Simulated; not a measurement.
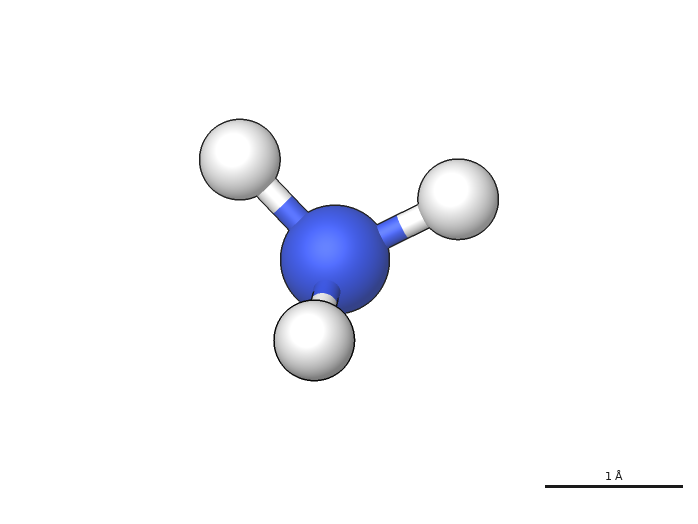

The picture shows a molecular structure as a ball-and-stick model. Colours: hydrogen white, nitrogen blue.

**Give the formula.**

NH3, 4 atoms: 1 nitrogen and 3 hydrogen.

**Count the bonded pairs by element.**

3 N–H. Sticks follow a distance rule.

More results for the same structure follow; atom numbers are the same in all pictures, views and colours differ. The geometry was computed by an optimisation with PBE0-D4/def2-TZVP.

## Electronic properties

Method: RKS PBE0-D4/def2-TZVP.

**Estimate the dipole moment.**

1.69 D.

**Estimate the harmonic zero-point energy.**

90.5 kJ/mol.

## Thermal motion

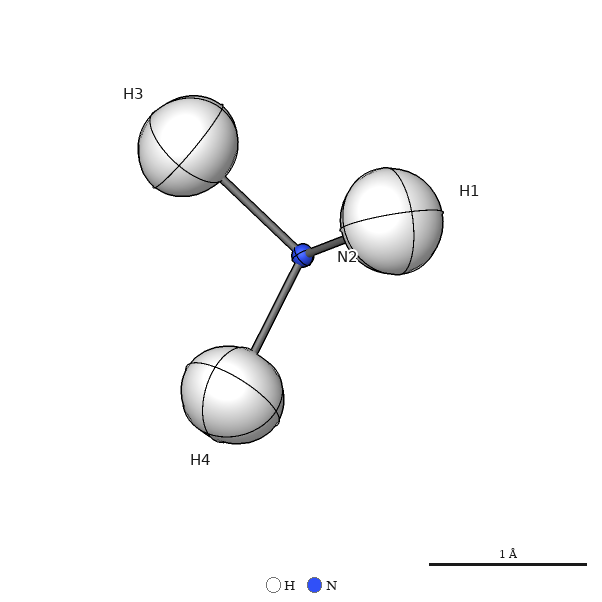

Displacement ellipsoids at the 50 % level, enlarged 3 times, from the internal vibrations of the free molecule (harmonic, no overall translation or rotation; no half-axis is drawn under 0.075 Å). Vibrations computed with RKS PBE0-D4/def2-TZVP. Temperature: 0 K (zero-point motion alone).

List U_eq and the three principal root-mean-square amplitudes for each kind of atom.

```json
{"atom": "H1, H3, H4", "U_eq (Å²)": "0.0051", "rms amplitudes (Å)": "0.066, 0.073, 0.074"}
{"atom": "N2", "U_eq (Å²)": "0.00011", "rms amplitudes (Å)": "0.008, 0.008, 0.014"}
```

## Charges

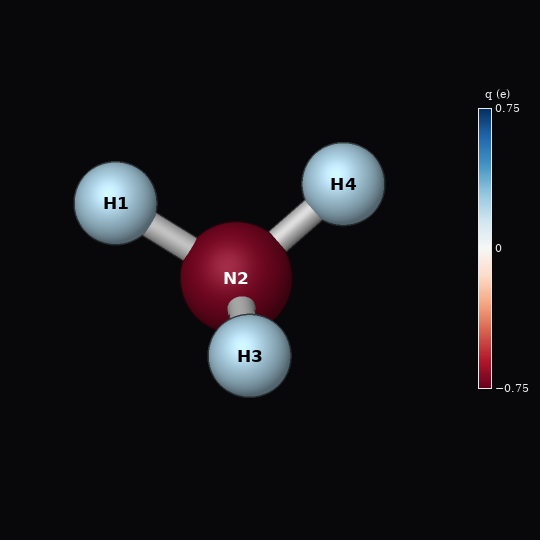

Atoms are coloured by their Mulliken charges. Level of theory: RKS PBE0-D4/def2-TZVP.

Give the Mulliken charges atom by atom.

| atom | value (e) |
| --- | --- |
| H1 | 0.23 |
| N2 | −0.70 |
| H3 | 0.23 |
| H4 | 0.23 |

Mulliken values depend strongly on the basis set and can even reverse the polarity of a bond.

Wall time of the runs with 4 atoms in the input: PBE0-D4/def2-TZVP relaxation, 0.5 s; PBE0-D4/def2-TZVP vibrational analysis, 0.95 s. They ran on 8 threads of Arm Neoverse V2. Launch command: `dft run in.yaml --threads 8 --pin off --events-out ev --progress --plain --max-ram 19148MiB`. This isn't a like-for-like benchmark. The hosts were shared, and the program was a development build.
